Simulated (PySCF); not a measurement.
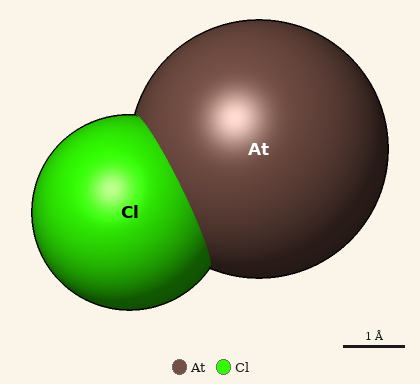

A diatomic species, drawn at its BP86/def2-SVP (UKS) bond length. State: charge +1, doublet. Singly occupied orbitals: π↑. Program: PySCF 2.14.0; At def2-SVP with ECP60, Cl def2-SVP; scalar-relativistic core potentials.

Give the equilibrium distance, the harmonic wavenumber and the dissociation energy to ground-configuration atoms with BP86/def2-SVP (UKS); CCSD(T)/def2-SVP (UHF); PBEsol/def2-SVP (UKS); r2SCAN/def2-SVP (UKS); wB97X/def2-SVP (UKS).

The species is AtCl⁺.

```tsv
level	r_e (Å)	ω_e (cm⁻¹)	D_e (eV)
BP86/def2-SVP (UKS)	2.416	368	2.69
CCSD(T)/def2-SVP (UHF)	2.419	365	1.64
PBEsol/def2-SVP (UKS)	2.393	383	2.99
r2SCAN/def2-SVP (UKS)	2.395	385	2.31
wB97X/def2-SVP (UKS)	2.365	414	2.16
```
